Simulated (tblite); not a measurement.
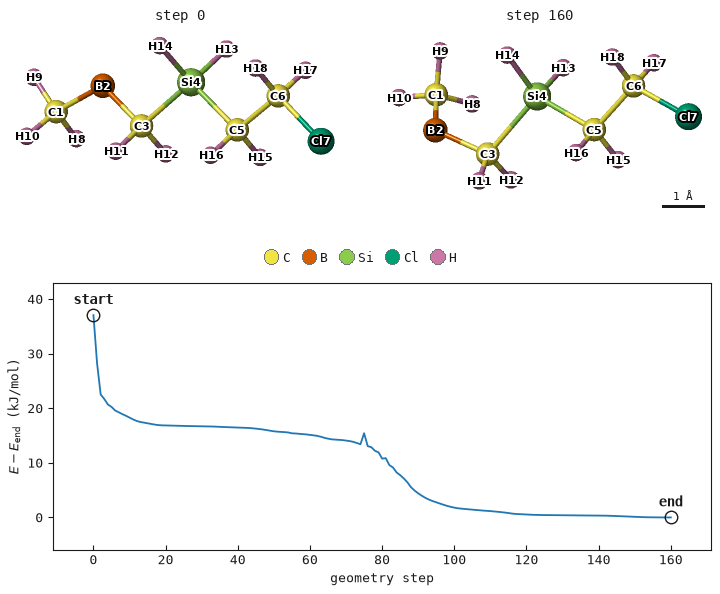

First and last geometry of a relaxation of C$_{4}$H$_{11}$BClSi (multiplicity 2), with the history of the run. The picture is a ball-and-stick view, seen from a free direction.

Method: GFN2-xTB geometry optimisation, gas phase (tblite). 

What do the curves and the structures tell?

It converged. The atom that moves furthest after the best rigid fit is H9 (1.59 Å). By element the largest moves are H 1.59 Å, B 1.34 Å, C 0.82 Å, Cl 0.69 Å, Si 0.49 Å. Near-neighbour distances that change, for instance: C1–B2 1.602 → 1.561 Å, B2–C3 1.582 → 1.547 Å, C3–Si4 1.881 → 1.911 Å, C6–H17 1.117 → 1.089 Å. Among the angles between lasting bonds that change: B2–C1–H10 108.9° → 115.4°, C1–B2–C3 119.7° → 124.9°, B2–C3–H11 109.9° → 115.0°. Among other motions, groups turn about B2–C3 by about 115°, C1–B2 by about 90°. Over 160 geometry steps the energy falls by 37.1 kJ/mol. Cost: 1 s on 1 thread of Arm Neoverse V2 (shared host).

```csv
step,"E − E(0), kJ/mol"
0,0.00
1,-8.81
2,-14.53
3,-15.36
4,-16.37
5,-16.81
6,-17.46
7,-17.81
8,-18.13
9,-18.43
10,-18.78
18,-20.15
26,-20.31
34,-20.44
42,-20.63
49,-21.18
57,-21.73
65,-22.63
73,-23.42
81,-26.20
89,-32.14
97,-34.74
105,-35.64
113,-36.09
121,-36.55
128,-36.64
136,-36.69
144,-36.78
152,-37.01
160,-37.06
```
